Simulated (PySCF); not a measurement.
# NMR shielding calculation of C3H7BO2

The run: NMR shielding calculation of C3H7BO2 (cyclopropylboronic acid). Method and program: GIAO PBE0/pcSseg-2 NMR shielding, non-relativistic, gas phase (PySCF 2.14.0).

The geometry comes from this level: PBE0-D3(BJ)/def2-SVP. Figures and captions count atoms from 1; the log counts them from 0 in places.

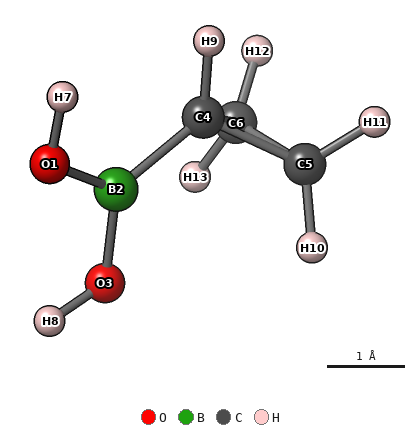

The structure as given in the input (ball-and-stick view, seen at a tilt; atoms are numbered from 1 in the order of the input). Bond lengths as drawn: B–C 1.56 Å, B–O 1.36 to 1.37 Å, C–C 1.48 to 1.52 Å, C–H 1.09 to 1.10 Å and H–O 0.96 Å.

### The input
```
{"job": {"kind": "nmr", "xc": "PBE0", "basis": "pcSseg-2", "pop": true}, "charge": 0, "multiplicity": 1}
O      2.132183     1.112737    -0.548212
B      1.098203     0.218497    -0.483186
O      1.185748    -0.908529    -1.243516
C     -0.166707     0.428858     0.405717
C     -1.512617    -0.024050    -0.127580
C     -0.873530    -0.784277     0.976234
H      1.996029     1.877799     0.016601
H      2.001330    -0.923762    -1.755586
H     -0.199447     1.322977     1.039479
H     -1.529066    -0.477081    -1.122551
H     -2.381811     0.597658     0.104178
H     -1.296522    -0.695950     1.980613
H     -0.446374    -1.763695     0.745086
```

The first line tells a small driver script what to run in PySCF; the rest is the geometry in Å.

Machine: 1 CPU thread, shared host.

Command:
```bash
OMP_NUM_THREADS=1 python <driver script> task.json out
```

### What the program printed
```
coarse grid: 10856 points
cycle   1  E = -293.5595032966  dE =  8.562e-01  |g| = 8.951e-01  |ddm| = 2.356e+00
cycle   2  E = -293.4149974790  dE =  1.445e-01  |g| = 1.273e+00  |ddm| = 1.276e+00
cycle   3  E = -293.7073221056  dE = -2.923e-01  |g| = 7.472e-02  |ddm| = 8.277e-01
cycle   4  E = -293.7081211657  dE = -7.991e-04  |g| = 4.182e-02  |ddm| = 6.830e-02
cycle   5  E = -293.7085290624  dE = -4.079e-04  |g| = 5.581e-03  |ddm| = 2.975e-02
cycle   6  E = -293.7085347575  dE = -5.695e-06  |g| = 1.425e-03  |ddm| = 3.768e-03
final grid: 104856 points
cycle   7  E = -293.7044906748  dE = -1.153e-04  |g| = 8.129e-03  |ddm| = 5.736e-02
cycle   8  E = -293.7044794545  dE =  1.122e-05  |g| = 1.088e-02  |ddm| = 1.138e-02
cycle   9  E = -293.7045059755  dE = -2.652e-05  |g| = 7.164e-04  |ddm| = 6.314e-03
cycle  10  E = -293.7045060321  dE = -5.654e-08  |g| = 4.183e-04  |ddm| = 5.946e-04
cycle  11  E = -293.7045060644  dE = -3.231e-08  |g| = 5.452e-05  |ddm| = 2.449e-04
cycle  12  E = -293.7045060649  dE = -5.039e-10  |g| = 1.782e-05  |ddm| = 4.250e-05
```

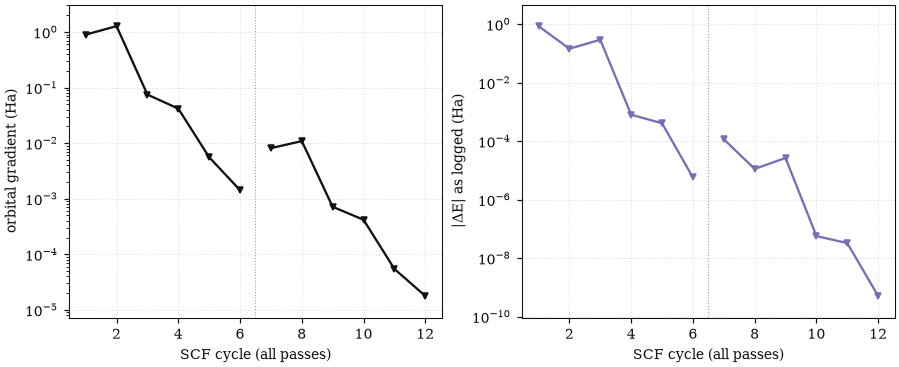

Convergence of the self-consistent field: orbital gradient and size of the energy change against the SCF cycle. The dotted line marks the change from a coarse to the final integration grid. The first 6 cycles use a coarse grid, the final grid takes over at cycle 7, and the field converges after 12 cycles in all.

```
converged SCF energy = -293.7045060649

GIAO shielding tensors (ppm)
atom      isotropic    diamagn.    paramagn.     s11        s22        s33       span
  0 O      202.092     385.876    -183.785     82.998    255.462    267.815    184.817
  1 B       67.402     194.040    -126.638     40.226     71.317     90.663     50.437
  2 O      228.868     385.983    -157.115    129.613    272.139    284.852    155.239
  3 C      187.441     253.717     -66.276    153.258    172.613    236.451     83.193
  4 C      177.468     248.079     -70.611    149.935    172.101    210.368     60.433
  5 C      177.774     248.136     -70.363    150.447    172.205    210.669     60.222
  6 H       27.422      32.060      -4.638     21.438     25.136     35.693     14.255
  7 H       28.167      30.299      -2.132     21.885     23.757     38.860     16.975
  8 H       31.898      33.202      -1.304     24.915     28.998     41.781     16.866
  9 H       30.579      30.991      -0.412     24.460     28.105     39.172     14.712
 10 H       30.657      29.716       0.941     24.898     26.224     40.848     15.950
 11 H       30.666      29.704       0.962     24.892     26.250     40.857     15.964
 12 H       30.534      30.968      -0.434     24.365     28.087     39.149     14.783
```

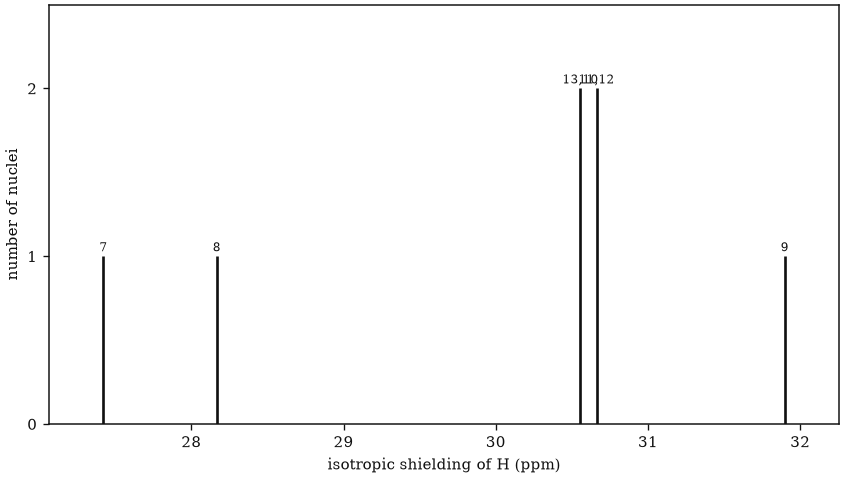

Isotropic shieldings of the hydrogen nuclei in this fixed geometry, labelled by atom number; shielding grows to the right, so chemical shift grows to the left. The least shielded is H7 (27.4 ppm), the most shielded H9 (31.9 ppm).

### Summary

```csv
quantity,value
outcome,converged
total energy,−293.704506 hartree
HOMO,−8.23 eV
LUMO,0.41 eV
dipole moment,1.34 D
"isotropic shielding, O",202.1 to 228.9 ppm
"isotropic shielding, B",67.4 ppm
"isotropic shielding, C",177.5 to 187.4 ppm
"isotropic shielding, H",27.4 to 31.9 ppm
wall time,84 s
peak memory,1.3 GiB
```

Hardware used: one thread of Arm Neoverse N1. The machine was shared with other jobs.
